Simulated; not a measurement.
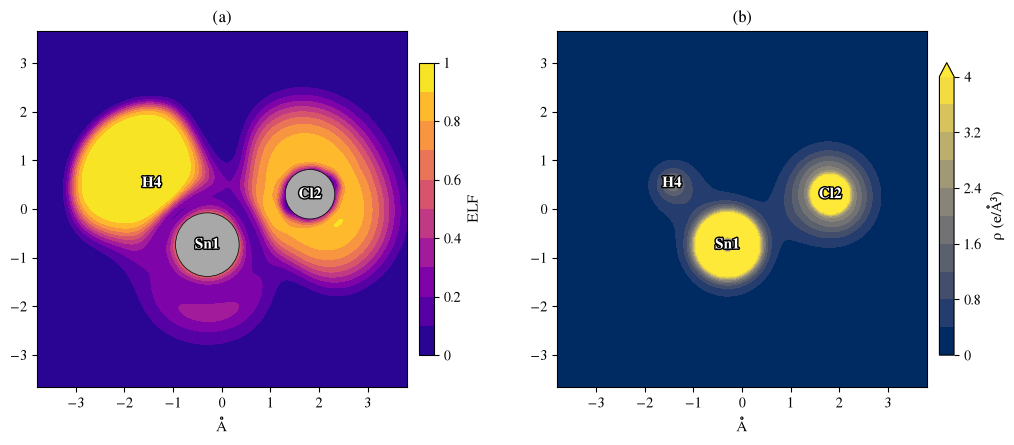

*ClH₃Sn···H₂. (a) electron localisation function; (b) electron density on the plane of atoms Cl2, Sn1 and H4. Grey discs cover the atomic cores in the ELF map.*

Core potentials replace the inner electrons of Sn.

Theory: RKS PBE0/def2-mTZVP.

```xyz
7

Sn    0.4661    0.0000   -0.1179
Cl    0.6096    0.0000    2.2295
H     2.0759    0.0000   -0.6759
H    -0.3787    1.4200   -0.5326
H    -0.3787   -1.4200   -0.5326
H    -3.2340    0.0000    1.2051
H    -2.7161    0.0000    1.7421
```

Describe what can be read from this map.

Answer.
- The plane passes through Sn, Cl and H nuclei.
- Sn–Cl (2.35 Å): ρ at the midpoint is about 0.57 e/Å³; the ELF peaks at about 0.85 in the valence shell of Cl, 0.9 Å from its nucleus, and drops to about 0.15 between the two atoms.
- Sn–H (1.70 Å): ρ at the midpoint is about 1.2 e/Å³; the ELF climbs to about 1 towards the hydrogen.
- The ELF also peaks beside Cl2, away from the bonds: lone-pair regions.

Time and hardware: the PBE0/def2-mTZVP relaxation behind this (7 atoms in its input) needed 26 s (wall time) on one thread of Arm Neoverse V1, with a peak memory of 0.14 GiB. The host was shared, so the time is rough. The program was a development build.
